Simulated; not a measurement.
# Li3Y: which structure is lowest

Aim: relax 2 candidate structures of Li3Y by the same steps and rank them by energy.

Program: an electronic-structure code. Level of theory: DFT PBE, scalar-relativistic, plane waves, PAW. These are calculated values, not measurements.

## Step 1: Starting point

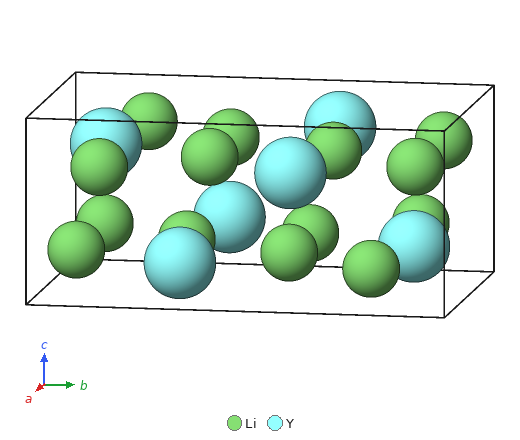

Start, viewed slightly off an axis; lithium green, yttrium light teal. The cell drawn here is the conventional one.

Structure file:

```
Li Y
1.0
     3.49684   -5.39319    0.00000
     3.49684    5.39319    0.00000
     0.00000    0.00000    4.80244
Li Y
6 2
Direct
  0.17510 0.82490 0.25000
  0.82490 0.17510 0.75000
  0.11790 0.30790 0.25000
  0.88210 0.69210 0.75000
  0.30790 0.11790 0.75000
  0.69210 0.88210 0.25000
  0.63210 0.36790 0.25000
  0.36790 0.63210 0.75000
```

This is candidate A: YCd3 type (Cmcm, No. 63).

## Step 2: Probe: one point at the start (candidate A)

input.yaml

```yaml
crystal:
  lattice:
    - [3.4968358114, -5.3931891334, 0.0]
    - [3.4968358114, 5.3931891334, 0.0]
    - [0.0, 0.0, 4.8024403237]
  atoms:
    - { symbol: Li, position: [0.1751, 0.8249, 0.25] }
    - { symbol: Li, position: [0.8249, 0.1751, 0.75] }
    - { symbol: Li, position: [0.1179, 0.3079, 0.25] }
    - { symbol: Li, position: [0.8821, 0.6921, 0.75] }
    - { symbol: Li, position: [0.3079, 0.1179, 0.75] }
    - { symbol: Li, position: [0.6921, 0.8821, 0.25] }
    - { symbol: "Y", position: [0.6321, 0.3679, 0.25] }
    - { symbol: "Y", position: [0.3679, 0.6321, 0.75] }
basis:
  ecutwfc: 420
kpoints:
  mp_grid: { grid: [4, 4, 4] }
hamiltonian:
  xc: pbe
scf:
  occupations: { method: gaussian, width: 0.1 }
  lower_state_search: "off"
output:
  forces: true
  stress: true
  eigenvalues: true
```

Run with:

```sh
$ dft run input.yaml --threads 1 --pin off --max-ram 2560MiB --backend cpu --events-out ev --progress --plain --runs-dir out
```

The program printed (excerpt; [...] marks lines left out):

```text
Warning: RAYON_NUM_THREADS=1 ignored (pool sized by the plan → 1); use --threads N
[...]
Pseudopotentials: kind: paw
Pseudopotential: Li, paw, valence charge 3, recommended cutoff 420 eV (normal), Li.paw
Pseudopotential: Y, paw, valence charge 11, recommended cutoff 420 eV (normal), Y.paw
Functional definition: PBE
[...]
Crystal: 8 atoms, lattice volume = 181.139 Å³
Basis set: ecut = 420 eV, 3553 PW (Γ), exchange–correlation on 90×90×72 points (8 copies of the dense FFT grid, shifted against one another)
Bands: 28, of which v1, the nominal top of the filled ones, is band 20 counted from 1 (19 counted from 0)
Symmetry: 8 space group operations
Space group: Cmcm (ITA 63), of the structure as read, at distance tolerance 5.7e-5 Å
[...]
Fermi energy:    4.093736 eV
[...]
--- Forces (eV/Å), atoms counted from 1 ---
  atom   1  Li     0.00000000     0.19429859     0.00000000
  atom   2  Li     0.00000000    -0.19429859     0.00000000
  atom   3  Li    -0.16801464    -0.01040373     0.00000000
  atom   4  Li     0.16801464     0.01040373     0.00000000
  atom   5  Li    -0.16801464     0.01040373     0.00000000
  atom   6  Li     0.16801464    -0.01040373     0.00000000
  atom   7  Y      0.00000000     0.18244833     0.00000000
  atom   8  Y      0.00000000    -0.18244833     0.00000000
[...]
--- Stress (GPa, compression-positive) ---
        1.336075       0.000000       0.000000
        0.000000       1.004592       0.000000
        0.000000       0.000000       1.460761
  P = ⅓ Tr σ = 1.2671 GPa (12.671 kbar)
--- Band table (eV; the first three rows and the last of 21) ---
[... band rows left out ...]
[...]
```

Wall time 5.3 s (1 thread of Arm Neoverse V1, shared host); peak memory 0.42 GiB.

The probe gives pressure 1.3 GPa, largest force 0.19 eV/Å, gap on this mesh none (metal). By this gap the next run takes a mesh of 6×6×8.

[end of part 1 of 4]
